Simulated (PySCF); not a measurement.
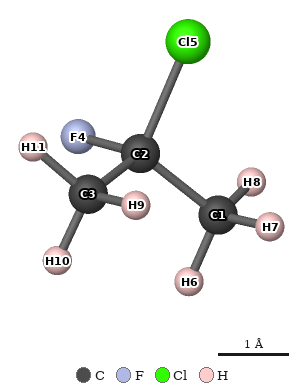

C3H6ClF, before the relaxation. Style: ball-and-stick. Shown from a free direction.

The start comes from GFN2-xTB.

The calculation used PBE0-D3(BJ)/def2-SVP geometry optimisation, gas phase in PySCF 2.14.0, density-fitted response routines.

```xyz
11

C     1.2929   -0.1863   -0.0063
C    -0.0446    0.5155   -0.1362
C    -1.2445   -0.3894    0.0645
F    -0.1253    1.0904   -1.3799
Cl   -0.1174    1.8740    1.0469
H     1.3538   -0.9805   -0.7476
H     1.3948   -0.6102    0.9879
H     2.1020    0.5192   -0.1797
H    -1.2232   -0.8203    1.0608
H    -1.2192   -1.1868   -0.6757
H    -2.1640    0.1772   -0.0606
```

What does the optimiser find from here?

The atom that moves furthest after the best rigid fit is F4 (0.026 Å). Largest moves by element: F 0.026 Å, H 0.024 Å, Cl 0.015 Å, C 0.009 Å. Among the contacts that change: C1–H6 1.088 → 1.100 Å, C2–F4 1.373 → 1.364 Å, C2–Cl5 1.803 → 1.811 Å, C1–C2 1.516 → 1.509 Å. The energy falls by 0.51 kcal/mol in 5 geometry steps. The largest force component goes from 0.5 to 0.018 eV/Å.

The structure at the end:

```xyz
11

C     1.2931   -0.1810   -0.0064
C    -0.0435    0.5065   -0.1381
C    -1.2446   -0.3845    0.0641
F    -0.1232    1.0647   -1.3797
Cl   -0.1191    1.8640    1.0579
H     1.3593   -0.9860   -0.7537
H     1.4116   -0.6087    0.9975
H     2.1001    0.5412   -0.1867
H    -1.2372   -0.8260    1.0690
H    -1.2266   -1.1890   -0.6864
H    -2.1643    0.2016   -0.0632
```

Run time: the PBE0-D3(BJ)/def2-SVP geometry optimisation behind this (11 atoms in its input) took 26 s of wall time on one thread (processor not recorded).
